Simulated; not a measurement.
## Si7C: single-point calculation

Si7C (P-43m, 8 atoms in the cell), computed with DFT PBE, scalar-relativistic, plane waves, PAW, spin-polarised.

Figures and captions count atoms from 1; the log counts them from 0 in places.

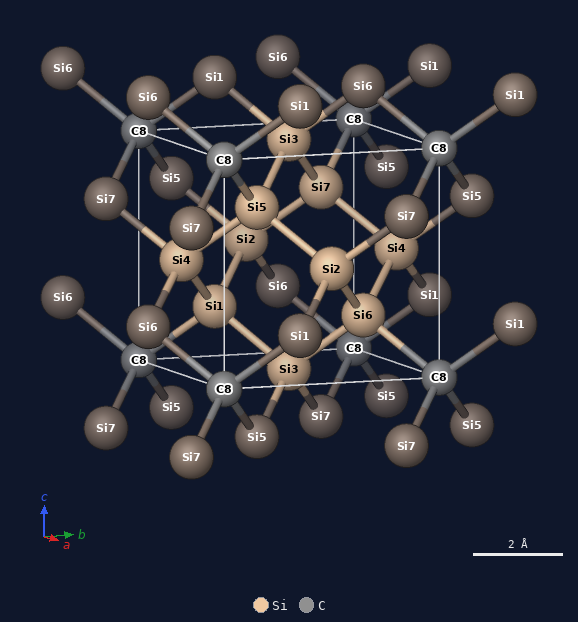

**Figure 1.** The structure as given in the input (ball-and-stick view of the cell of the calculation, seen slightly off an axis; neighbours outside the cell are drawn fainter; atoms are numbered from 1 in the order of the input). An atom can appear more than once, as a periodic image.

Summary

- outcome: converged
- space group (tolerance 0.01 Å): P-43m (215)
- electrons treated: 32
- free energy: −4698.2838 eV
- Fermi energy: 6.362 eV
- gap on the k-point mesh: none (metallic)
- net moment of the cell: 0.00 μB
- integrated absolute moment: 0.00 μB
- pressure: 2.48 GPa
- largest force (length of the vector): 3.205 eV/Å
- hardware: 4 threads of Arm Neoverse V2, 24 GiB of memory available, shared host
- wall time: 2.9 s (CPU time 11 s)
- peak memory: 0.4 GiB

Notes

Warnings of the run: some starting moments were not kept.

The input
```yaml
crystal:
  lattice:
    - [5.2509224875, 0.0, 0.0]
    - [0.0, 5.2509224875, 0.0]
    - [0.0, 0.0, 5.2509224875]
  atoms:
    - { symbol: Si, position: [0.25261521, 0.25261521, 0.25261521] }
    - { symbol: Si, position: [0.0, 0.5, 0.5] }
    - { symbol: Si, position: [0.5, 0.5, 0.0] }
    - { symbol: Si, position: [0.5, 0.0, 0.5] }
    - { symbol: Si, position: [0.74738479, 0.25261521, 0.74738479] }
    - { symbol: Si, position: [0.74738479, 0.74738479, 0.25261521] }
    - { symbol: Si, position: [0.25261521, 0.74738479, 0.74738479] }
    - { symbol: C, position: [0.0, 0.0, 0.0], spin: 1.0 }
basis:
  ecutwfc: 420
kpoints:
  mp_grid: { grid: [4, 4, 4] }
hamiltonian:
  xc: pbe
scf:
  occupations: { method: gaussian, width: 0.1 }
  lower_state_search: "off"
output:
  forces: true
  stress: true
  eigenvalues: true
  populations: true
magnetization:
  spin_polarized: true
```

Command:
```bash
dft run input.yaml --threads 4 --pin off --max-ram 12288MiB --backend cpu --events-out ev --progress --plain --runs-dir out
```

The program's output
```
Engine: dft, aarch64-unknown-linux-gnu
Pseudopotentials: kind: paw
Pseudopotential: Si, paw, valence charge 4, recommended cutoff 420 eV (normal), Si.paw
Pseudopotential: C, paw, valence charge 4, recommended cutoff 420 eV (normal), C.paw
Functional definition: PBE
  parameter kappa = 0.804
  parameter beta = 0.06672455060314922
  exchange = pbe_x(kappa = kappa, mu = beta*pi^2/3)
  correlation = pbe_c(beta = beta)
Crystal: 8 atoms, lattice volume = 144.779 Å³
Basis set: ecut = 420 eV, 2801 PW (Γ), exchange–correlation on 72×72×72 points (8 copies of the dense FFT grid, shifted against one another)
Bands: 25, of which v1, the nominal top of the filled ones, is band 16 counted from 1 (15 counted from 0)
Symmetry: 24 space group operations
Space group: P-43m (ITA 215), of the structure as read, at distance tolerance 5.3e-5 Å
Magnetic group: BNS 215.70 (UNI 1572), of the structure as read, at distance tolerance 5.3e-5 Å
k-points: 10 of 64 (time reversal used)
Non-local potential: Si, projectors of the file, l = 0: 2, l = 1: 2, l = 2: 2
Non-local potential: C, projectors of the file, l = 0: 2, l = 1: 2, l = 2: 1
PAW form: soft (Blöchl's): semilocal exchange-correlation on the pseudo side does not see the compensation charge
PAW one-centre angular grid: Si, 110 points (default); XC on 64 Gauss nodes
PAW one-centre angular grid: C, 110 points (default); XC on 64 Gauss nodes
Initial density: superposition of atomic densities (chi_scale 0.1, normalization cell, long waves kept (reshape's long-wave potential 0.08 eV rms))
Starting moments: Σ|m| = 1 μB on 1 of 8 sites
Initial wavefunctions: pseudopotential atomic-orbital guess
Functional: x = pbe(κ = 0.804, μ = 0.2195149727645171), c = pbe(β = 0.06672455060314922)
SCF iter   1: F=—  HF=-4699.030383 eV  |F-HF|=—  |Δ(HF+E_count)|=         —  Δρ=2.84e-2 (↑2.73e-2 ↓2.84e-2)  dr2=3.77e0  dr2_m=1.53e-1  M=0.044 μB ∫|m|=0.487 μB  β_m=0.30  ethr=3.10e-3  ⟨swp⟩=7.6  Hψ=2880  notcnv=0
preconditioner: auto → Resta (q_TF=auto, 2.121 Å⁻¹)  ε∞=5.3  [insulator: Δε(μ)=0.178 eV  Ē_g=8.458 eV  σ=0.100 eV  W_gap=0.58  n_scr=26 (ndim 8)  ℏωp=17.5 eV  f_vac=0.000  D(μ)=0.37/eV (n_scr^D=0)  ε∞_Penn≈5.3]
spin=Collinear: Resta preconditioning applied to the charge; magnetization (m = ρ↑ − ρ↓) channel mixes plain (no charge-response kernel on spin).
SCF iter   2: F=—  HF=-4698.662246 eV  |F-HF|=—  |Δ(HF+E_count)|=   3.68e-1  Δρ=2.11e-2 (↑2.06e-2 ↓2.11e-2)  dr2=2.08e0  dr2_m=9.50e-2  M=0.042 μB ∫|m|=0.390 μB  β_m=0.30  ethr=3.10e-3  ⟨swp⟩=1.1  Hψ=662  notcnv=0
SCF iter   3: F=—  HF=-4698.197212 eV  |F-HF|=—  |Δ(HF+E_count)|=   4.65e-1  Δρ=7.18e-3 (↑7.18e-3 ↓6.97e-3)  dr2=4.43e-2  dr2_m=5.80e-2  M=0.055 μB ∫|m|=0.303 μB  β_m=0.30  ethr=3.10e-3  ⟨swp⟩=2.9  Hψ=904  notcnv=0
SCF iter   4: F=—  HF=-4698.225542 eV  |F-HF|=—  |Δ(HF+E_count)|=   2.83e-2  Δρ=5.52e-3 (↑5.50e-3 ↓5.52e-3)  dr2=1.99e-2  dr2_m=3.66e-2  M=0.047 μB ∫|m|=0.254 μB  β_m=0.30  ethr=1.38e-4  ⟨swp⟩=1.1  Hψ=666  notcnv=0  defer=67
SCF iter   5: F=—  HF=-4698.251602 eV  |F-HF|=—  |Δ(HF+E_count)|=   2.61e-2  Δρ=4.23e-3 (↑4.23e-3 ↓4.23e-3)  dr2=1.57e-3  dr2_m=2.33e-2  M=0.038 μB ∫|m|=0.213 μB  β_m=0.30  ethr=6.22e-5  ⟨swp⟩=2.1  Hψ=715  notcnv=0  defer=67
SCF iter   6: F=—  HF=-4698.262859 eV  |F-HF|=—  |Δ(HF+E_count)|=   1.13e-2  Δρ=3.40e-3 (↑3.38e-3 ↓3.40e-3)  dr2=5.55e-4  dr2_m=1.51e-2  M=0.031 μB ∫|m|=0.179 μB  β_m=0.30  ethr=4.90e-6  ⟨swp⟩=2.0  Hψ=738  notcnv=0  defer=67
SCF iter   7: F=—  HF=-4698.270430 eV  |F-HF|=—  |Δ(HF+E_count)|=   7.57e-3  Δρ=2.73e-3 (↑2.73e-3 ↓2.73e-3)  dr2=1.62e-5  dr2_m=9.89e-3  M=0.025 μB ∫|m|=0.151 μB  β_m=0.30  ethr=1.74e-6  ⟨swp⟩=2.0  Hψ=755  notcnv=0  defer=67
SCF iter   8: F=—  HF=-4698.274856 eV  |F-HF|=—  |Δ(HF+E_count)|=   4.43e-3  Δρ=2.23e-3 (↑2.21e-3 ↓2.23e-3)  dr2=5.49e-6  dr2_m=6.53e-3  M=0.021 μB ∫|m|=0.127 μB  β_m=0.30  ethr=5.05e-8  ⟨swp⟩=3.1  Hψ=1079  notcnv=0  defer=67
Mixer restart at iter 8: flushing history
spin-set hold released at iteration 8 (site moments contracting): the magnetisation degrees of freedom join the quasi-Newton model from the next iteration; the mixer history was flushed
SCF iter   9: F=—  HF=-4698.277770 eV  |F-HF|=—  |Δ(HF+E_count)|=   2.91e-3  Δρ=1.82e-3 (↑1.80e-3 ↓1.82e-3)  dr2=2.89e-6  dr2_m=4.34e-3  M=0.017 μB ∫|m|=0.107 μB  β_m=0.49  ethr=1.72e-8  ⟨swp⟩=3.0  Hψ=1085  notcnv=0  defer=67
SCF iter  10: F=—  HF=-4698.283286 eV  |F-HF|=—  |Δ(HF+E_count)|=   5.52e-3  Δρ=4.94e-4 (↑4.94e-4 ↓4.79e-4)  dr2=4.93e-7  dr2_m=3.14e-4  M=0.004 μB ∫|m|=0.035 μB  β_m=0.82  ethr=9.03e-9  ⟨swp⟩=4.8  Hψ=1404  notcnv=0  defer=67
SCF iter  11: F=—  HF=-4698.283777 eV  |F-HF|=—  |Δ(HF+E_count)|=   4.91e-4  Δρ=5.03e-5 (↑3.61e-5 ↓5.03e-5)  dr2=1.84e-6  dr2_m=2.30e-6  M=0.000 μB ∫|m|=0.004 μB  β_m=0.91  ethr=1.54e-9  ⟨swp⟩=4.2  Hψ=1401  notcnv=0  defer=67
SCF iter  12: F=—  HF=-4698.283759 eV  |F-HF|=—  |Δ(HF+E_count)|=   1.82e-5  Δρ=2.74e-5 (↑2.74e-5 ↓2.03e-5)  dr2=5.51e-6  dr2_m=6.15e-8  M=0.000 μB ∫|m|=0.001 μB  β_m=0.91  ethr=1.54e-9  ⟨swp⟩=3.5  Hψ=1066  notcnv=0  defer=67
iter 13 did not close the SCF: its close was put off for a magnetic moment that had not settled (scf_convergence_deferred on its scf_iter line)
SCF iter  13: F=-4698.283758 eV  HF=-4698.283758 eV  |F-HF|=8.99e-9  |Δ(HF+E_count)|=   8.41e-7  Δρ=2.43e-6 (↑1.85e-6 ↓2.43e-6)  dr2=5.61e-9  dr2_m=5.42e-9  M=0.000 μB ∫|m|=0.000 μB  β_m=0.96  ethr=3.13e-10  ⟨swp⟩=9.3  Hψ=2944  notcnv=0
iter 14 did not close the SCF: its close was put off for a magnetic moment that had not settled (scf_convergence_deferred on its scf_iter line)
SCF iter  14: F=-4698.283758 eV  HF=-4698.283758 eV  |F-HF|=3.48e-10  |Δ(HF+E_count)|=   1.88e-8  Δρ=3.92e-7 (↑3.92e-7 ↓2.95e-7)  dr2=4.75e-11  dr2_m=1.52e-10  M=0.000 μB ∫|m|=0.000 μB  β_m=0.98  ethr=1.75e-11  ⟨swp⟩=1.6  Hψ=1462  notcnv=0
SCF iter  15: F=-4698.283758 eV  HF=-4698.283758 eV  |F-HF|=4.55e-12  |Δ(HF+E_count)|=  5.38e-10  Δρ=6.50e-8 (↑3.80e-8 ↓6.50e-8)  dr2=4.20e-12  dr2_m=3.13e-12  M=-0.000 μB ∫|m|=0.000 μB  ethr=1.00e-12  ⟨swp⟩=1.0  Hψ=1335  notcnv=0
WARN: the starting moments were not kept: the SCF closed with an absolute magnetisation of 4.7e-6 μB, where they sum to 1 μB in size (1 site). That is at most 0.1 of that sum. Measured as dr2_m measures the in/out step, that magnetisation stands 7.5e-13 eV from none, at or under the dr2_threshold of 1.0e-7 eV: it is no larger than a step whose dr2_m would equal this threshold. The system may hold no moment; this SCF shows only that its start led to no more than that. To try another start: raise the starting moments (crystal.atoms[].spin, magnetization.per_species, magnetization.initial_magnetization, or on a non-collinear deck that types none of these the spinor_matrix: blocks that start its atoms; where the total moment is fixed, keep their sum and leave initial_magnetization as it is; typed ones take the place of any that the run laid by itself, positive ones on a crystal's lanthanoids without a Hubbard term where scf.initial_density.shell_occupations: [] is typed) or, if the notice of its spin-set hold's release reads "site moments contracting" or "site moments show no strong build", lengthen the hold (scf.mixing.spin_hold: { on: { confirm: 4 } }). Each may lead to a state that holds a moment. A second SCF, from the converged charge density, with the starting moments and any scf.initial_density.shell_occupations laid on it anew, would have followed, and was not run: the deck does not ask for one (magnetization.retry_lost_moments is false, the default). To let it run, set magnetization.retry_lost_moments: true and run the deck again, where that key's refused combinations let it; where memory then withholds it, that run's warning says so.
SCF 1 converged in 15 iterations: F = -4698.283758 eV  dr2 = 4.20e-12
  greatest PAW one-centre occupation: 0.646 electrons in one spin orbital (limit 2), on the C atom at site 7 (counted from 0), in its partial waves of l = 0
```

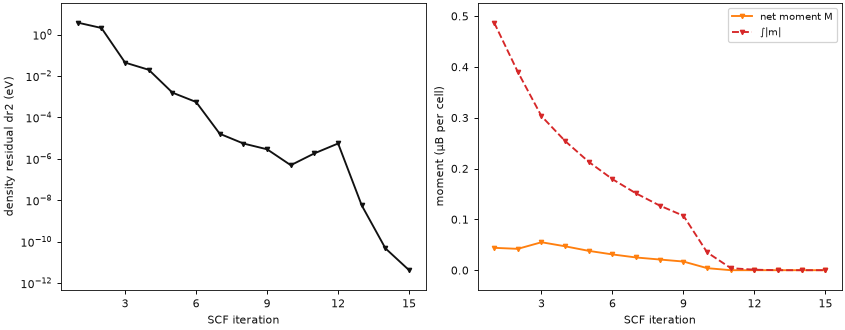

**Figure 2.** Convergence of the self-consistent field: density residual dr2 and magnetic moment against the SCF iteration. The residual falls unevenly and jumps up by a factor of two or more 2 times on the way down. The net moment stays at 0.0 μB per cell, and ∫|m| falls to zero.

```
SCF converged after 15 iterations
Magnetization: -0.0000 μB (16.0000 up, 16.0000 down)
Absolute magnetization: 0.0000 μB (∫|ρ↑−ρ↓|, with the PAW one-centre terms)
Spin contamination: 0.0000 ħ² per cell (⟨S²⟩ above its minimum at these occupations)
Per-site moments (μB) at R_I (Å): [(-2.4244356106224627e-7, 0.9346832441451716), (3.8932449267865326e-7, 0.9346832441451713), (3.8932449269185475e-7, 0.9346832441451713), (3.8932449265435326e-7, 0.9346832441451713), (-2.4244356106978487e-7, 0.9346832441451713), (-2.424435610673852e-7, 0.9346832441451713), (-2.424435610745337e-7, 0.9346832441451713), (-2.695570077921499e-7, 0.947719209698023)]
Free energy (F): -4698.283758 eV
Harris-Foulkes:  -4698.283758 eV  (|F-HF|=4.55e-12)
Internal energy: -4698.280278 eV  (E = F + TS)
E sigma→0 (E₀):  -4698.282018 eV
Entropy (-TS):   -0.003480 eV (-0.435 meV/atom)
Fermi energy:    6.361719 eV
--- Per-component energies (eV) ---
  E_band       = 39.524468
  E_kinetic    = 366.129306
  E_local      = -287.225963  (includes V_loc(G=0)·N_el)
  E_nonlocal   = 210.526465
  E_hartree    = 79.322877
  E_xc         = -433.617207
  E_vxc        = -385.655600  (∫ρ·V_xc dr)
  E_paw        = -3688.081886  (= ΣΔE_a)
  E_vpaw       = -22.895538  (= ΣTr[D̂ρ^β])
  E_aug_tail   = 0.000046  (compensation charges beyond the density's cutoff)
  E_ewald      = -945.333915
  E_smearing   = -0.003480  (= −TS)
  E_closure    = -0.000000  (closes the sum)
  Σ components = -4698.283758   (vs F -4698.283758, Δ=0.00e0)
--- Forces (eV/Å), atoms counted from 1 ---
  atom   1  Si    -1.85062358    -1.85062358    -1.85062358
  atom   2  Si    -0.00000000     0.00000000     0.00000000
  atom   3  Si    -0.00000000    -0.00000000     0.00000000
  atom   4  Si    -0.00000000     0.00000000    -0.00000000
  atom   5  Si     1.85062358    -1.85062358     1.85062358
  atom   6  Si     1.85062358     1.85062358    -1.85062358
  atom   7  Si    -1.85062358     1.85062358     1.85062358
  atom   8  C     -0.00000000     0.00000000    -0.00000000
  max |Σ_I F_I| component: 6.59e-16 eV/Å
--- Stress (GPa, compression-positive) ---
        2.479100       0.000000       0.000000
       -0.000000       2.479100      -0.000000
       -0.000000      -0.000000       2.479100
  P = ⅓ Tr σ = 2.4791 GPa (24.791 kbar)
--- Band table (eV; the first three rows and the last of 20) ---
  k-point 0 ↑: bands = ["-6.0014", "-2.5891", "-1.5979", "-1.5979", "-1.3750", "-1.3750", "-1.3750", "3.4845", "3.4845", "3.4845", "3.6806", "3.6806", "3.6806", "5.9369", "6.3484", "6.3484", "6.3484", "7.5707", "7.5707", "7.5707", "7.6675", "7.6675", "9.2804", "9.2804", "9.2804"]
  k-point 1 ↑: bands = ["-5.7151", "-3.5383", "-2.2304", "-1.5127", "-1.2800", "-1.2800", "0.5591", "2.9323", "2.9687", "2.9687", "3.0341", "3.8483", "3.8483", "5.1063", "5.6485", "5.6485", "6.7578", "7.9109", "8.4938", "8.7245", "8.7998", "8.7998", "8.9556", "10.2484", "10.2484"]
  k-point 2 ↑: bands = ["-4.9113", "-4.8284", "-2.2010", "-1.4185", "-1.1734", "-1.1734", "2.4079", "2.4893", "2.5005", "2.5005", "2.5054", "3.4480", "4.5009", "4.5009", "4.6517", "4.6517", "7.3942", "7.8312", "9.4915", "9.6372", "10.3173", "10.9126", "10.9126", "11.3604", "11.3604"]
  k-point 9 ↓: bands = ["-3.7750", "-3.4844", "-3.4844", "-3.4844", "-1.4287", "-0.5481", "-0.5481", "-0.5481", "5.1831", "5.1831", "5.2775", "5.2775", "5.2775", "5.3104", "5.3104", "5.3104", "6.4002", "8.7207", "8.7207", "8.7207", "9.8601", "9.8601", "9.8601", "9.8965", "9.8965"]
--- Löwdin populations: 8 sites ---
  site symbol       q [e]    m [muB]
     0     Si      3.7745    -0.0000
     1     Si      3.9906     0.0000
     2     Si      3.9906     0.0000
     3     Si      3.9906     0.0000
     4     Si      3.7745    -0.0000
     5     Si      3.7745    -0.0000
     6     Si      3.7745    -0.0000
     7      C      4.6034    -0.0000
  spilling = 0.010211 (of n_electrons = 32.000000)
```

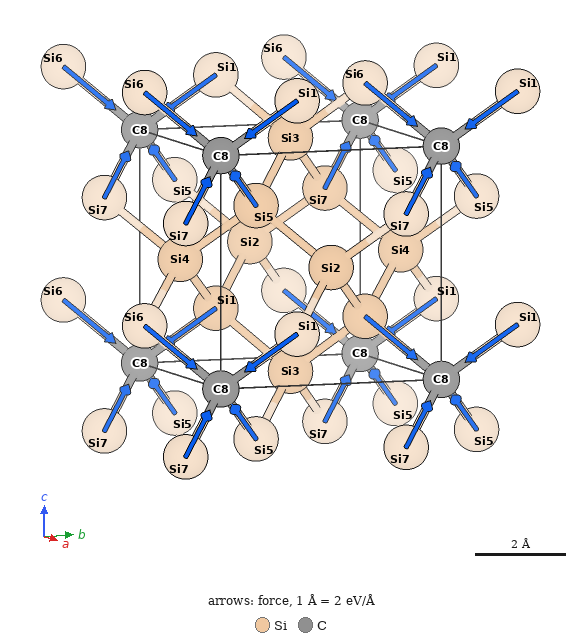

**Figure 3.** Forces on the atoms as blue arrows (ball-and-stick view of the cell of the calculation, seen slightly off an axis; neighbours outside the cell are drawn fainter; atoms are numbered from 1 in the order of the input). The largest act on Si1, Si5, Si6, Si7 (3.21 eV/Å). The geometry is not a stationary point of this energy.

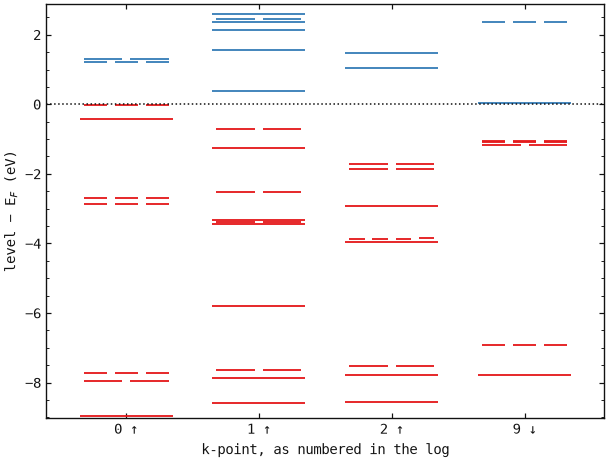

**Figure 4.** Kohn–Sham levels near the Fermi level (dotted) at the few k-points that the log prints; levels within 0.02 eV of each other stand side by side. The system is metallic on the full mesh.
